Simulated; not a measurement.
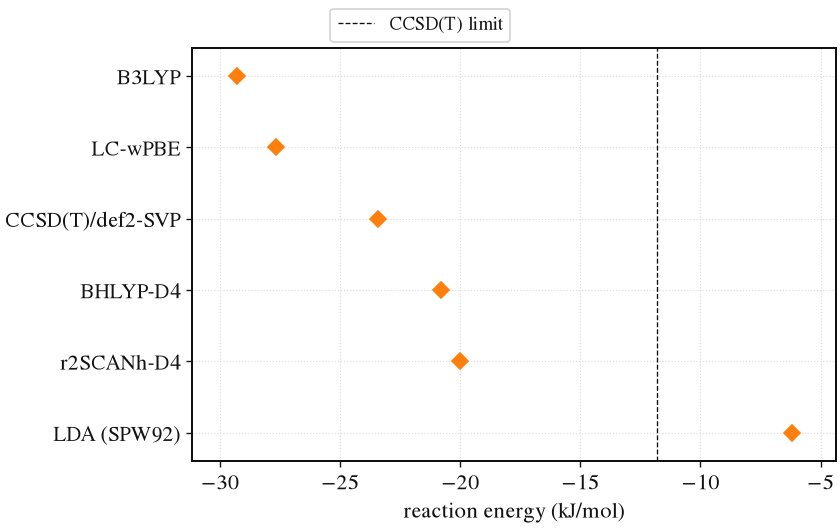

Electronic reaction energy of CH₈GeSn ([CH3][SnH2][GeH3]) + HF (F) → CH₅FSn ([CH3][SnH2][F]) + GeH₄ ([GeH4]) (SMILES in brackets) at several levels (functionals in def2-TZVPP unless a basis is named), isolated molecules at PBE0-D4 triple-zeta geometries, minima by their frequencies, no zero-point or thermal terms. The line is frozen-core CCSD(T) at the basis limit (MP2 extrapolated from triple and quadruple zeta, plus CCSD(T) less MP2 in a smaller set). No dispersion term is added to B3LYP and LC-wPBE. The distance of CCSD(T)/def2-SVP to the limit includes basis error. Core potentials past Kr.

Which level comes closest to the line (CCSD(T) limit), and which misses most?

Answer. Closest LDA (SPW92) (−6.2 kJ/mol), against −11.8 kJ/mol; farthest B3LYP (−29.3 kJ/mol).

Give the values.

Answer.
| level | kJ/mol | less CCSD(T) limit |
| --- | --- | --- |
| B3LYP | −29.3 | −17.5 |
| LC-wPBE | −27.7 | −15.9 |
| CCSD(T)/def2-SVP | −23.4 | −11.6 |
| BHLYP-D4 | −20.8 | −9.0 |
| r2SCANh-D4 | −20.0 | −8.2 |
| LDA (SPW92) | −6.2 | 5.6 |
| CCSD(T) limit | −11.8 | 0.0 |

Caveats: no scalar relativity up to krypton; outer-core shells are correlated without core-valence functions, which makes the correlated values less sure; spin-orbit coupling is left out, and with Sn it can shift these values.
